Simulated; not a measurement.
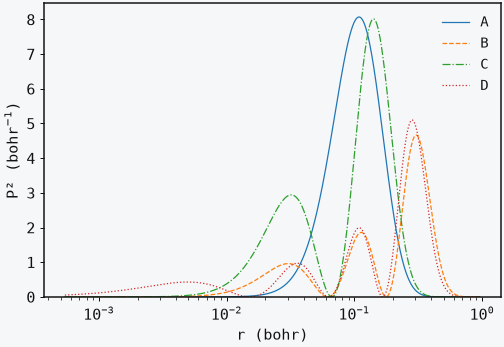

System: the neptunium ion Np⁵⁷⁺, configuration [Kr]. Method: Dirac Kohn-Sham, PBE, spin-unpolarised, spherical densities, point nucleus; computed with the in-house radial solver.

The plot shows the radial probability densities P² (large components) of 3d3/2, 3p3/2, 4s and 4p3/2.

> Which curve belongs to which orbital?

A is 3d3/2; B is 4p3/2; C is 3p3/2; D is 4s. 3d3/2: outer maximum at 0.108 bohr, ⟨r⟩ = 0.130 bohr, 0 nodes, eigenvalue −6912 eV; 3p3/2: outer maximum at 0.141 bohr, ⟨r⟩ = 0.151 bohr, 1 node, eigenvalue −7435 eV; 4s: outer maximum at 0.283 bohr, ⟨r⟩ = 0.286 bohr, 3 nodes, eigenvalue −4167 eV; 4p3/2: outer maximum at 0.305 bohr, ⟨r⟩ = 0.306 bohr, 2 nodes, eigenvalue −3687 eV.

Run time: the run behind this took 0.11 s of wall time on one thread (processor not recorded).
